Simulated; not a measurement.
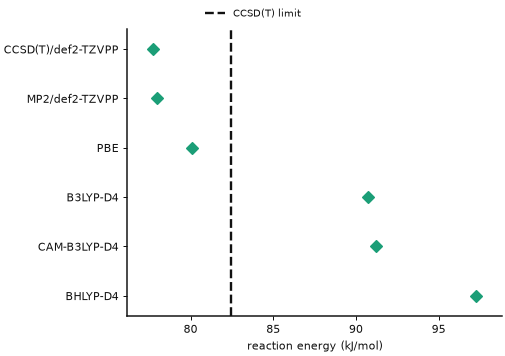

Electronic reaction energy of GeH₂SeCl₂ ([Cl][GeH]([Cl])[SeH]) + C₂H₇B (CBC) → C₂H₇BSe (CBC[SeH]) + GeH₂Cl₂ ([Cl][GeH2][Cl]) (SMILES in brackets) at several levels (functionals in def2-TZVPP unless a basis is named), isolated molecules at PBE0-D4 triple-zeta geometries, minima by their frequencies, no zero-point or thermal terms. The line is frozen-core CCSD(T) at the basis limit (MP2 extrapolated from triple and quadruple zeta, plus CCSD(T) less MP2 in a smaller set). No dispersion term is added to PBE. The distance of CCSD(T)/def2-TZVPP and MP2/def2-TZVPP to the limit includes basis error. The limit lies 4.7 kJ/mol from CCSD(T)/def2-TZVPP, so the line itself is uncertain by a part of that.

> What do zero-point energy and temperature add?

Zero-point change 1.1 kJ/mol; at 298.15 K and 1 bar the CCSD(T) limit plus thermal terms gives an enthalpy of reaction of 79.4 and a free energy of 87.2 kJ/mol (harmonic PBE0-D4 modes, ideal gas).

> What range do the values span, the line included?

From 77.7 kJ/mol (CCSD(T)/def2-TZVPP) to 97.3 kJ/mol (BHLYP-D4).

Known limits of this run: no scalar relativity up to krypton; outer-core shells are correlated without core-valence functions, which makes the correlated values less sure; one conformer of each flexible molecule.
